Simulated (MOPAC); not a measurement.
**C2H3F2Si (SMILES [H]/[C]=C\[SiH](F)F): PM3**

Aim: the vertical ionisation energy of C2H3F2Si at PM3, from 2 runs. 

The results are computed with MOPAC 23.2.5.

8 further runs of the same task are left out: 1 that didn't finish, 7 set aside as unsound or not needed.

**1. The structure to begin with**

C2H3F2Si has 8 atoms, charge 0, and is taken as a doublet. As SMILES, `[H]/[C]=C\[SiH](F)F`. Geometry: optimised at PM3. This is one conformer, not always the lowest.

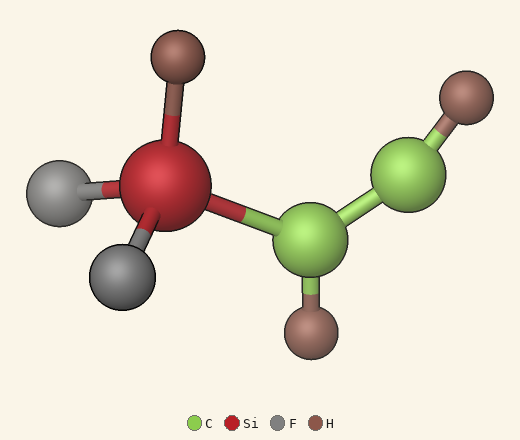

The structure, seen from a chosen angle (carbon green, silicon red, fluorine grey, hydrogen brown).

**2. Vibrational wavenumbers at PM3**

Input file job.mop:

```
THERMO UHF DOUBLET FORCE PM3 AUX(PRECISION=6) THREADS=1
C2H3F2Si

C      0.840503 1     0.477866 1     1.523486 1
C      0.868218 1     0.119700 1     0.286534 1
Si    -0.645852 1    -0.242173 1    -0.702309 1
F     -0.554664 1    -1.718950 1    -1.299101 1
F     -0.681440 1     0.699780 1    -1.989495 1
H      0.426700 1     0.732952 1     2.472250 1
H      1.832601 1     0.019239 1    -0.224137 1
H     -1.894597 1    -0.070473 1     0.128763 1
```

Launch:

```
mopac job.mop
```

job.out:

```text
MOPAC v23.2.5
PM3 CALCULATION RESULTS
[...]
           Empirical Formula: C2 H3 Si F2  =     8 atoms
      MOLECULAR POINT GROUP   :   Cs
[...]
 DIPOLE           X         Y         Z       TOTAL
 POINT-CHG.    -1.390     0.495    -0.008     1.476
 HYBRID        -0.199    -0.127     0.000     0.236
 SUM           -1.589     0.368    -0.007     1.631
          GRADIENT NORM =   0.04724
[...]
          ZERO POINT ENERGY      25.786 KCAL/MOL
[...]
 FREQUENCY             1.30         C 1 -- C 2         +36.0% (999.0%)      0.0%
[...]
 FREQUENCY           211.00         C 1 -- C 2         +23.4% (187.7%)      0.0%
[...]
 FREQUENCY          1731.71         C 1 -- C 2         +48.4% (103.9%)    100.0%
[...]
 FREQUENCY          1963.38         Si3 -- H 8         +99.2% (100.0%)     99.9%
[...]
 FREQUENCY          3022.22         C 2 -- H 7         +97.8% (100.0%)    100.0%
[...]
 FREQUENCY          3302.75         C 1 -- H 6         +95.6% ( 99.8%)     99.9%
[...]
   TEMP. (K)   PARTITION FUNCTION   H.O.F.    ENTHALPY  HEAT CAPACITY ENTROPY
                                   KCAL/MOL   CAL/MOLE    CAL/K/MOL  CAL/K/MOL
 298.00  VIB.     0.8615D+03                  2336.2291    15.4551    21.2705
         ROT.     0.1283D+06                   888.2803     2.9808    26.3552
         INT.     0.1106D+09                  3224.5094    18.4359    47.6257
         TRA.     0.8689D+27                  1480.4672     4.9680    39.5035
         TOT.                     -131.262    4704.9766    23.4040    87.1292
 200.00  VIB.     0.2347D+03                  1056.3582    10.5055    16.1283
         ROT.     0.7057D+05                   596.1613     2.9808    25.1665
[...]
           FORCE CONSTANT IN CARTESIAN COORDINATES (Millidynes/A)
    ATOM   CHEMICAL       X               Y               Z
   NUMBER   SYMBOL  FORCE CONSTANT  FORCE CONSTANT  FORCE CONSTANT
      1       C       16.205163        1.343439        0.894174
      2       C       12.764466        5.197709        1.579841
      3      Si        6.328736        3.713201        7.337668
      4       F        2.439081        0.350702        3.692294
      5       F        2.405102        0.350559        3.726416
      6       H        5.202723        0.846890        0.269714
      7       H        1.570342        3.967520        0.205274
      8       H        0.999914        1.541577        0.354479
[...]
 * JOB ENDED NORMALLY *
[...]
```

It took 0.22 s on 1 thread of AMD EPYC 7R43 (Zen 3), shared host.

**3. The singlet cation: the energy at PM3**

Input file mol.mop:

```
charge=1 disp 1scf singlet pm3 aux(precision=9) threads=1
C2H3F2Si

C      0.840503 1     0.477866 1     1.523486 1
C      0.868218 1     0.119700 1     0.286534 1
Si    -0.645852 1    -0.242173 1    -0.702309 1
F     -0.554664 1    -1.718950 1    -1.299101 1
F     -0.681440 1     0.699780 1    -1.989495 1
H      0.426700 1     0.732952 1     2.472250 1
H      1.832601 1     0.019239 1    -0.224137 1
H     -1.894597 1    -0.070473 1     0.128763 1
```

Launch:

```
mopac mol.mop
```

mol.out:

```text
MOPAC v23.2.5
PM3 CALCULATION RESULTS
[...]
           Empirical Formula: C2 H3 Si F2  =     8 atoms
      MOLECULAR POINT GROUP   :   Cs
[...]
     SCF FIELD WAS ACHIEVED
[...]
                              SUM =         61.52172 KCAL/MOL = FINAL HEAT OF FORMATION
          TOTAL ENERGY            =      -1229.77210 EV
          ELECTRONIC ENERGY       =      -2947.18714 EV
          CORE-CORE REPULSION     =       1717.41504 EV
          COSMO AREA              =        117.60 SQUARE ANGSTROMS
          COSMO VOLUME            =        105.74 CUBIC ANGSTROMS
          IONIZATION POTENTIAL    =         15.937328 EV
          HOMO LUMO ENERGIES (EV) =        -15.937 -7.754
          NO. OF FILLED LEVELS    =         14
          MOLECULAR WEIGHT        =         93.1280         POINT GROUP:  Cs
[...]
                             CARTESIAN COORDINATES
   1    C        0.840503000     0.477866000     1.523486000
   2    C        0.868218000     0.119700000     0.286534000
   3   Si       -0.645852000    -0.242173000    -0.702309000
   4    F       -0.554664000    -1.718950000    -1.299101000
   5    F       -0.681440000     0.699780000    -1.989495000
   6    H        0.426700000     0.732952000     2.472250000
   7    H        1.832601000     0.019239000    -0.224137000
   8    H       -1.894597000    -0.070473000     0.128763000
           Empirical Formula: C2 H3 Si F2  =     8 atoms
      MOLECULAR POINT GROUP   :   Cs
[...]
              NET ATOMIC CHARGES AND DIPOLE CONTRIBUTIONS
  ATOM NO.   TYPE          CHARGE      No. of ELECS.   s-Pop       p-Pop
    1          C           0.327697        3.6723     1.29521     2.37709
    2          C          -0.369846        4.3698     1.27843     3.09142
    3         Si           1.200520        2.7995     0.83403     1.96545
    4          F          -0.254634        7.2546     1.60032     5.65431
    5          F          -0.254678        7.2547     1.60036     5.65432
    6          H           0.217386        0.7826     0.78261
    7          H           0.258322        0.7417     0.74168
    8          H          -0.124767        1.1248     1.12477
 DIPOLE           X         Y         Z       TOTAL
 POINT-CHG.     2.492     2.165     7.083     7.814
 HYBRID         1.286     0.242     0.612     1.445
 SUM            3.779     2.407     7.695     8.904
[...]
 * JOB ENDED NORMALLY *
[...]
```

It took 0.06 s on 1 thread of AMD EPYC 7R43 (Zen 3), shared host.

**4. Summary of results**

Level: PM3.

| quantity | value |
| --- | --- |
| run 2, PM3: heat of formation | -131.3 kcal/mol |
| run 2, PM3: lowest harmonic wavenumber | 1 cm⁻¹ |
| run 2, PM3: highest harmonic wavenumber | 3303 cm⁻¹ |
| run 2, PM3: zero-point energy | 107.9 kJ/mol |
| singlet cation: total energy | -45.19329 Eh |
| singlet cation: HOMO energy | -15.94 eV |
| singlet cation: LUMO energy | -7.75 eV |
| singlet cation: HOMO–LUMO gap | 8.18 eV |
| singlet cation: heat of formation | 61.5 kcal/mol |
| vertical ionisation energy (to the singlet cation) | 8.360 eV |

What this shows: The vertical ionisation energy comes to 8.36 eV (807 kJ/mol). Only the singlet of the ionised species was computed; a triplet could lie lower. All 18 modes (run 2, PM3) are real, though the softest (1 cm⁻¹) is within numerical noise.
